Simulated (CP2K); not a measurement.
# SiF2 (SMILES F[Si]F) at HF/STO-3G

Aim: the vertical singlet–triplet gap of SiF2 at HF/STO-3G, from 2 runs. 

The results are computed with CP2K 2026.2.

5 further runs of the same task are left out: 1 that didn't finish, 4 set aside as unsound or not needed.

## Step 1: The molecule

SiF2: 3 atoms, total charge 0, spin state singlet. As SMILES, `F[Si]F`. The coordinates come from a PBE0-D4/def2-TZVP relaxation.

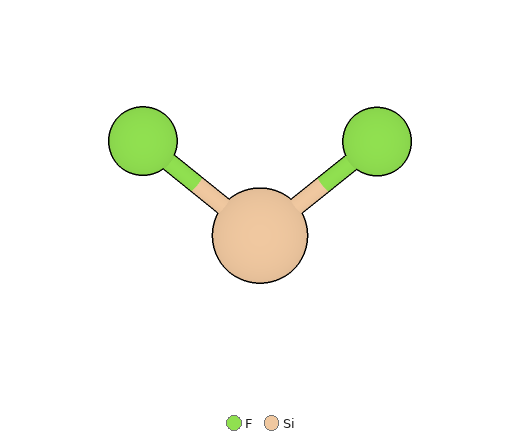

The structure, seen from a chosen angle (fluorine green, silicon light orange).

## Step 2: The energy at HF/STO-3G

File qs.inp:

```
&FORCE_EVAL
  METHOD QS
  &DFT
    BASIS_SET_FILE_NAME ./sto_3g.basis
    POTENTIAL_FILE_NAME POTENTIAL
    &QS
      METHOD GAPW
      EPS_DEFAULT 1.0E-10
    &END QS
    ! real-space grids
    &MGRID
      CUTOFF 280
      REL_CUTOFF 50
      NGRIDS 4
    &END MGRID
    &POISSON
      PERIODIC NONE
      POISSON_SOLVER MULTIPOLE
    &END POISSON
    &SCF
      SCF_GUESS ATOMIC
      EPS_SCF 1.0E-07
      MAX_SCF 100
      ADDED_MOS 5
      &DIAGONALIZATION
        ALGORITHM STANDARD
      &END DIAGONALIZATION
      &MIXING
        METHOD DIRECT_P_MIXING
        ALPHA 0.4
      &END MIXING
    &END SCF
    ! exchange and correlation
    &XC
      &XC_FUNCTIONAL NONE
      &END XC_FUNCTIONAL
      ! exact exchange
      &HF
        FRACTION 1
        &SCREENING
          EPS_SCHWARZ 1.0E-10
        &END SCREENING
        &MEMORY
          MAX_MEMORY 1050
        &END MEMORY
      &END HF
    &END XC
    &PRINT
      &MOMENTS
        PERIODIC F
        REFERENCE COM
        MAX_MOMENT 1
      &END MOMENTS
      &MO ON
        ENERGIES T
        OCCUPATION_NUMBERS T
        NDIGITS 6
        &EACH
          QS_SCF 0
        &END EACH
        ADD_LAST NUMERIC
      &END MO
      &LOWDIN ON
      &END LOWDIN
      &HIRSHFELD OFF
      &END HIRSHFELD
    &END PRINT
  &END DFT
  &SUBSYS
    &CELL
      ABC 8 9.4 7.6
      PERIODIC NONE
    &END CELL
    &COORD
      SCALED T
      F    0.53118125   0.63017021   0.53680921
      Si   0.43603125   0.49259574   0.46319079
      F    0.56396875   0.36982979   0.51987500
    &END COORD
    &KIND F
      BASIS_SET STO-3G
      POTENTIAL ALL
      LEBEDEV_GRID 194
      RADIAL_GRID 100
    &END KIND
    &KIND Si
      BASIS_SET STO-3G
      POTENTIAL ALL
      LEBEDEV_GRID 194
      RADIAL_GRID 100
    &END KIND
  &END SUBSYS
&END FORCE_EVAL

&GLOBAL
  PROJECT_NAME qs
  RUN_TYPE ENERGY
  PRINT_LEVEL MEDIUM
&END GLOBAL
```

Command:

```bash
OMP_NUM_THREADS=1 cp2k.psmp qs.inp > qs.out
```

What it wrote:

```text
CP2K| version string:                                       CP2K version 2026.2
[...]
 GLOBAL| Method name                                                        CP2K
[...]
 GLOBAL| Run type                                                         ENERGY
[...]
 *** WARNING in qs_environment.F:2210 :: More added MOs requested than     ***
 *** available. The full set of unoccupied MOs will be used. Use           ***
 *** 'ADDED_MOS -1' to always use all available MOs and to get rid of this ***
[...]
 DFT| Spin restricted Kohn-Sham (RKS) calculation                            RKS
 DFT| Multiplicity                                                             1
[...]
 DFT| Charge                                                                   0
[...]
 QS| Method:                                                                GAPW
[...]
 QS| Density cutoff [a.u.]:                                                140.0
[...]
 QS| Relative density cutoff [a.u.]:                                        25.0
[...]
                             - Atoms:                                          3
[...]
                             - Spherical basis functions:                     19
[...]
 Number of electrons:                                                         32
[...]
     1 P_Mix/Diag. 0.40E+00    0.3     0.57994867      -481.2347917861 -4.81E+02
[...]
    15 DIIS/Diag.  0.67E-07    0.1     0.00000005      -481.6843664057  0.00E+00
  *** SCF run converged in    15 steps ***
[...]
  Overlap energy of the core charge distribution:               0.00000006045146
  Self energy of the core charge distribution:               -334.78718661432390
  Core Hamiltonian energy:                                   -163.71009318807154
  Hartree energy:                                              42.75499577268864
  Exchange-correlation energy:                                  0.00000000000000
  Hartree-Fock Exchange energy:                               -41.18231281882770
[...]
                     Mulliken Population Analysis
 #  Atom  Element  Kind  Atomic population                           Net charge
       1     F        1          9.356015                             -0.356015
       2     Si       2         13.288156                              0.711844
       3     F        1          9.355829                             -0.355829
 # Total charge                             32.000000                 -0.000000
[...]
  Dipole moment [Debye]
    X= -0.7701759E+00 Y= -0.6197449E-01 Z= -0.4248865E+00  Total=      0.8817825
 ENERGY| Total FORCE_EVAL ( QS ) energy [hartree]           -481.684366405704338
[...]
```

It took 2.4 s on 1 thread of Arm Neoverse V2, shared host; peak memory 0.34 GiB.

## Step 3: The triplet

File mol.inp:

```
&GLOBAL
    PROJECT mol
    RUN_TYPE ENERGY
    PRINT_LEVEL MEDIUM
&END GLOBAL
&FORCE_EVAL
    METHOD QUICKSTEP
    &DFT
        BASIS_SET_FILE_NAME ./sto_3g.basis
        POTENTIAL_FILE_NAME POTENTIAL
        MULTIPLICITY 3
        SPIN_POLARIZED T
        &QS
            METHOD GAPW
            EPS_DEFAULT 1.0E-10
        &END QS
        &MGRID
            CUTOFF 280
            REL_CUTOFF 50
            NGRIDS 4
        &END MGRID
        &POISSON
            PERIODIC NONE
            POISSON_SOLVER MULTIPOLE
        &END POISSON
        &SCF
            SCF_GUESS ATOMIC
            EPS_SCF 1.0E-06
            MAX_SCF 30
            &OT
                MINIMIZER DIIS
                PRECONDITIONER FULL_ALL
            &END OT
            &OUTER_SCF
                EPS_SCF 1.0E-06
                MAX_SCF 10
            &END OUTER_SCF
        &END SCF
        &XC
            &XC_FUNCTIONAL NONE
            &END XC_FUNCTIONAL
            &HF
                FRACTION 1
                &SCREENING
                    EPS_SCHWARZ 1.0E-10
                &END SCREENING
                &MEMORY
                    MAX_MEMORY 1050
                &END MEMORY
            &END HF
        &END XC
        &PRINT
            &MOMENTS
                PERIODIC F
                REFERENCE COM
                MAX_MOMENT 1
            &END MOMENTS
            &MO_CUBES
                NLUMO 5
                NHOMO -1
                WRITE_CUBE F
            &END MO_CUBES
            &LOWDIN ON
            &END LOWDIN
            &HIRSHFELD OFF
            &END HIRSHFELD
            &MO_MOLDEN ON
                NDIGITS 8
                NLUMO 5
            &END MO_MOLDEN
        &END PRINT
    &END DFT
    &SUBSYS
        &CELL
            ABC 8 9.4 7.6
            PERIODIC NONE
        &END CELL
        &COORD
            UNIT bohr
            F      0.3142615     2.3561105     0.4335032
            Si    -1.1241981    -0.0876833    -0.6237986
            F      0.8099366    -2.2684272     0.1902954
        &END COORD
        &TOPOLOGY
            &CENTER_COORDINATES
            &END CENTER_COORDINATES
        &END TOPOLOGY
        &KIND F
            BASIS_SET STO-3G
            POTENTIAL ALL
            LEBEDEV_GRID 194
            RADIAL_GRID 100
        &END KIND
        &KIND Si
            BASIS_SET STO-3G
            POTENTIAL ALL
            LEBEDEV_GRID 194
            RADIAL_GRID 100
        &END KIND
    &END SUBSYS
&END FORCE_EVAL
```

Command:

```bash
OMP_NUM_THREADS=1 cp2k.psmp mol.inp > mol.out
```

What it wrote:

```text
CP2K| version string:                                       CP2K version 2026.2
[...]
 GLOBAL| Method name                                                        CP2K
[...]
 GLOBAL| Run type                                                         ENERGY
[...]
 DFT| Spin unrestricted (spin-polarized) Kohn-Sham calculation               UKS
 DFT| Multiplicity                                                             3
[...]
 DFT| Charge                                                                   0
[...]
 QS| Method:                                                                GAPW
[...]
 QS| Density cutoff [a.u.]:                                                140.0
[...]
 QS| Relative density cutoff [a.u.]:                                        25.0
[...]
                             - Atoms:                                          3
[...]
                             - Spherical basis functions:                     19
[...]
 Number of electrons:                                                         17
[...]
     1 OT DIIS     0.15E+00    0.4     0.33157667      -465.9855725469 -4.66E+02
[...]
    14 OT DIIS     0.15E+00    0.2     0.00000093      -481.5813114752 -4.79E-10
  *** SCF run converged in    14 steps ***
[...]
  Overlap energy of the core charge distribution:               0.00000006045144
  Self energy of the core charge distribution:               -334.78718661432390
  Core Hamiltonian energy:                                   -163.71864865401244
  Hartree energy:                                              42.83397442439619
  Exchange-correlation energy:                                  0.00000000000000
  Hartree-Fock Exchange energy:                               -41.21325444037278
[...]
                     Mulliken Population Analysis
 #  Atom  Element  Kind  Atomic population (alpha,beta) Net charge  Spin moment
       1     F        1         4.752214     4.554216    -0.306430     0.197999
       2     Si       2         7.495641     5.891494     0.612865     1.604147
       3     F        1         4.752145     4.554290    -0.306435     0.197854
 # Total charge and spin       17.000000    15.000000    -0.000000     2.000000
[...]
  Dipole moment [Debye]
    X= -0.2097523E+01 Y= -0.1640140E+00 Z= -0.1164945E+01  Total=      2.4049118
[...]
 HOMO - LUMO gap [eV] :   14.970675
 ENERGY| Total FORCE_EVAL ( QS ) energy [hartree]           -481.581311475158543
[...]
```

It took 9 s on 1 thread of Arm Neoverse V2, shared host; peak memory 0.36 GiB.

## Step 4: What came out

Level: HF/STO-3G.

| quantity | value |
| --- | --- |
| singlet: total energy | -481.68437 Eh |
| singlet: dipole moment | 0.88 D |
| singlet: HOMO energy | -6.83 eV |
| singlet: LUMO energy | 6.82 eV |
| singlet: HOMO–LUMO gap | 13.65 eV |
| triplet: total energy | -481.58131 Eh |
| triplet: dipole moment | 2.40 D |
| triplet: HOMO energy (highest over α and β) | -3.94 eV |
| triplet: LUMO energy (lowest over α and β) | 4.12 eV |
| triplet: ⟨S²⟩ | 2.007 |
| vertical energy of the triplet above the singlet | 2.804 eV |

What this shows: At this shape the triplet lies 2.80 eV (271 kJ/mol) above the singlet. In a minimal basis such a difference can be off by several eV, whatever the method.
